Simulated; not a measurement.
```xyz
5

Ge    0.5515    1.2437   -0.3059
O     1.6539    1.6061   -1.6853
S     1.5129   -0.7555    0.1478
H     1.4486    2.4615   -2.0889
H     0.6686   -0.9979    1.1790
```

Geometry: B3LYP-D3(BJ)/def2-SVP.

Computed with an electronic-structure code, isolated molecule in a Gaussian basis; Kohn-Sham density functional theory, functional PBE0.

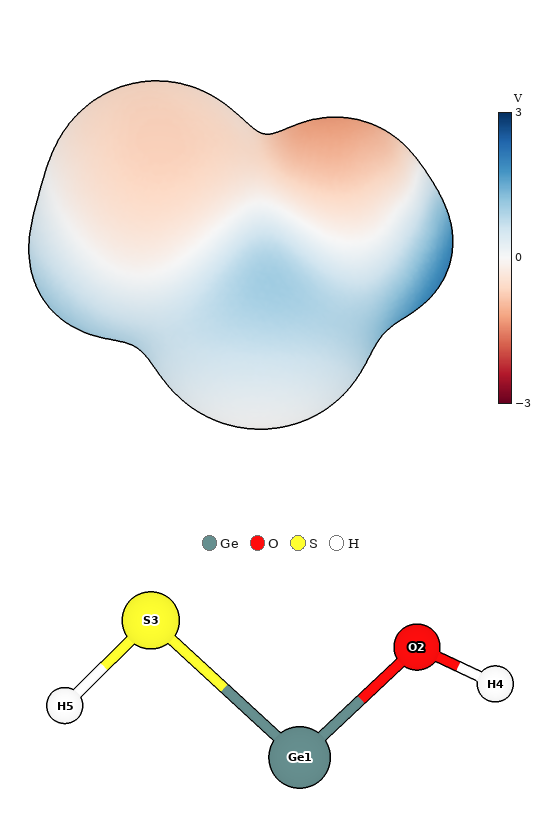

GeH2OS. The molecular electrostatic potential painted on the density surface at 0.001 e/bohr³, seen across its widest extent; the colour scale runs from red (negative) to blue (positive). The bare structure is drawn below in the same view.

### Where is the surface potential most negative and most positive?

The most negative region (about −1.2 V) lies over O2, the most positive (about +2.0 V) over H4. O2 is a likely acceptor of a hydrogen bond.

### How polar is the molecule by this calculation?

Its dipole moment is 2.40 D.

Cost: the run behind this (5 atoms in its input) took 6.9 s (wall time) on one thread of Arm Neoverse V1. The host was shared, so the time is rough. The program was a development build.
